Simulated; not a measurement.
A series of calculations on AlH$_{2}$OF$_{3}$

## 1. Relaxation

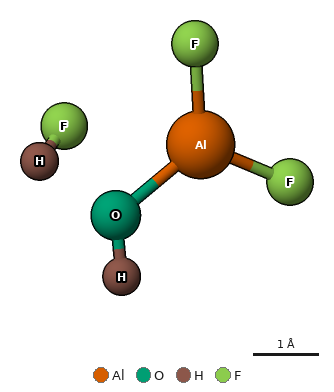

This is the input geometry for a relaxation of AlH2OF3. A ball-and-stick model, seen at a tilt.

The run was meant to prepare an end point of a later path (reaction) calculation, from a guessed geometry; whether the relaxed structure still is that end point isn't judged here.

The calculation used an electronic-structure code, RHF/def2-SVP.

Input file:
```yaml
crystal:
  periodic: [false, false, false]
  atoms:
    - { symbol: Al, position_ang: [-0.080491, -0.226345, 0.018803] }
    - { symbol: O, position_ang: [-0.123326, -0.215695, 1.753717] }
    - { symbol: H, position_ang: [-0.873784, -0.493215, 2.257705] }
    - { symbol: F, position_ang: [1.356333, -0.205106, -0.753163] }
    - { symbol: F, position_ang: [-1.468314, -0.423503, -0.825077] }
    - { symbol: F, position_ang: [0.180853, 2.462741, 1.015396] }
    - { symbol: H, position_ang: [0.247729, 1.959623, 1.773419] }
basis:
  gaussian: { orbitals: def2-SVP }
hamiltonian:
  xc: hf
relax:
  f_tol: 0.03
  max_steps: 50
```

Command:
```bash
dft run input.yaml --threads 1 --pin off --max-ram 2048MiB --backend cpu --events-out ev --progress --plain --runs-dir out
```

### Where does the relaxation end?

The largest move after the best rigid fit is that of F6, 0.59 Å. Largest moves by element: F 0.59 Å, H 0.50 Å, Al 0.35 Å, O 0.24 Å. Among the contacts that change: Al1–F6 2.880 → 1.972 Å, Al1–H7 2.822 → 2.226 Å, Al1–O2 1.735 → 1.706 Å, F6–H7 0.912 → 0.928 Å. New bonds form, among them: Al1–F6 (2.88 → 1.97 Å). Bond angles that change, for instance: Al1–O2–H3 123.4° → 135.2°, F4–Al1–F5 120.3° → 116.9°. Among other motions, groups turn about Al1–O2 by about 70°. The energy falls by 0.491 eV in 12 accepted moves (14 points after the start). Largest force component: 1.5 eV/Å at the start, 0.022 eV/Å at the end. The line search rejected the trial steps at points 10, 13 of the run, counted from 0. The forces were under the threshold at step 12 (counted from 0), but the run went on from there. The run took 16 s on 1 thread of Arm Neoverse V2 (shared host), peak memory 0.15 GiB.

The structure at the end:

```xyz
7

Al   -0.0815    0.0971    0.1438
O    -0.2861   -0.0571    1.8304
H    -0.4823   -0.7654    2.4157
F     1.3616   -0.2982   -0.5387
F    -1.3991    0.0865   -0.8403
F     0.1290    1.9874    0.6643
H    -0.0026    1.8082    1.5657
```

After the run, drawn alike:

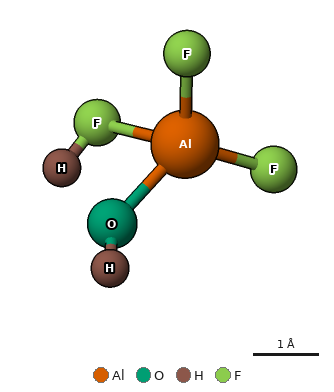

Limits of the set-up: the start holds two separate molecules, 2.2 Å apart at their closest, whose relative position is a soft coordinate and is computed without a dispersion correction; Hartree-Fock leaves out electron correlation.

## 2. Relaxation

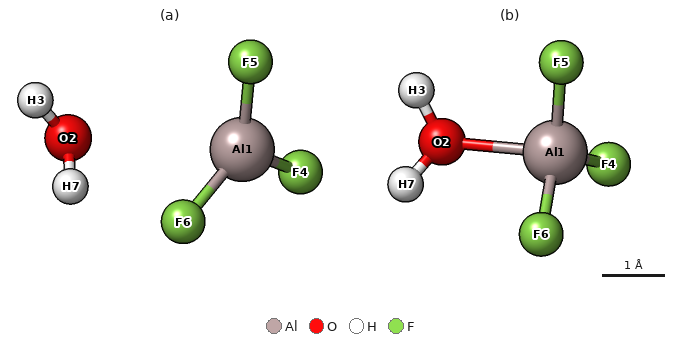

The structure of AlH$_{2}$OF$_{3}$ before (left) and after (right) a relaxation, at one scale.

A ball-and-stick model, seen at a tilt.

The run was meant to prepare an end point of a later path (reaction) calculation, from a guessed geometry; whether the relaxed structure still is that end point isn't judged here.

Computed with RHF/def2-SVP. Settings: no spin polarisation; force threshold 0.03 eV/Å; at most 50 steps.

Summarise the run.

Answer. H3 moves most after the best rigid fit: 0.70 Å. Largest moves by element: H 0.70 Å, O 0.59 Å, F 0.55 Å, Al 0.45 Å. Some distances before and after: Al1–O2 2.957 → 1.942 Å, O2–H7 0.971 → 0.951 Å, Al1–F4 1.629 → 1.646 Å, Al1–F6 1.667 → 1.654 Å. New bonds form, among them: Al1–O2 (2.96 → 1.94 Å). Bond angles that change, for instance: F4–Al1–F5 121.2° → 117.0°, H3–O2–H7 105.3° → 109.4°, F4–Al1–F6 119.4° → 117.1°. The energy falls by 105.1 kJ/mol in 8 accepted moves (9 points after the start). Largest force component: 1.2 eV/Å at the start, 0.029 eV/Å at the end. The line search rejected the trial step at point 8 of the run, counted from 0. Cost: 11 s on 1 thread of Arm Neoverse V2, on a shared host, peak memory 0.15 GiB.

Limits of the set-up: Hartree-Fock leaves out electron correlation.

## 3. Path

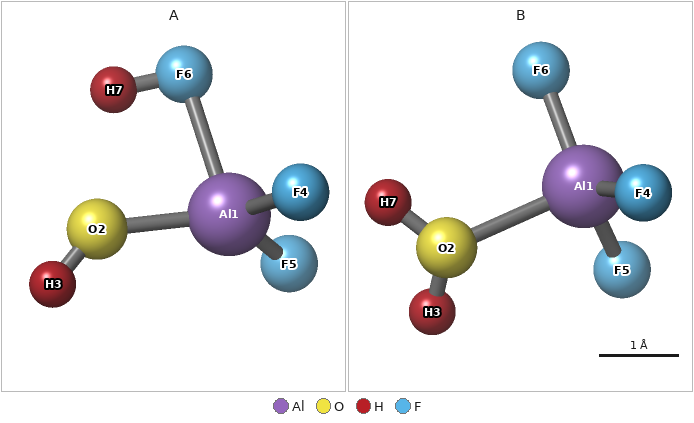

The two relaxed end points of a path for AlH2OF3. A ball-and-stick model, seen at a tilt.

Theory: RHF/def2-SVP.

Settings: 9 movable images; climbing image; force threshold 0.03 eV/Å; iteration limit 60.

Start:
```xyz
7

Al   -0.0816    0.0972    0.1437
O    -0.2881   -0.0571    1.8301
H    -0.4863   -0.7651    2.4150
F     1.3613   -0.3009   -0.5375
F    -1.3983    0.0897   -0.8416
F     0.1324    1.9869    0.6650
H    -0.0005    1.8077    1.5662
```

End:
```xyz
7

Al    0.0409    0.4852   -0.0822
O    -0.0933    0.1755    1.8299
H    -0.8168   -0.3618    2.1331
F     1.4105   -0.2895   -0.5660
F    -1.4009   -0.2193   -0.4826
F     0.1013    2.1355    0.0109
H    -0.0028    0.9330    2.3976
```

> Predict the minimum-energy path and its barrier.

The highest point, image 4, lies 3.2 kcal/mol above the start and 30.7 kcal/mol above the end; the end is at −27.4 kcal/mol relative to the start. A hydrogen atom shifts from one atom to another. Breaking: F6–H7 (0.93 → 1.07 at the top → 2.67 Å). Forming: O2–H7 (1.91 → 1.30 at the top → 0.95 Å). The band converged in 15 iterations, with a climbing image at the top.

Energies of the converged images:

```csv
image,path (Å),E (kcal/mol)
0,0.00,0.0
1,0.16,0.1
2,0.33,0.7
3,0.49,2.0
4,0.66,3.2
5,0.93,-5.9
6,1.19,-19.1
7,1.46,-24.6
8,1.72,-26.7
9,1.99,-27.4
10,2.26,-27.4
```

The geometry at the top of the path:

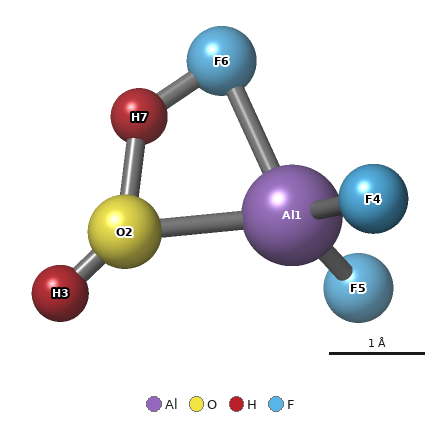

Limits of the set-up: Hartree-Fock leaves out electron correlation.

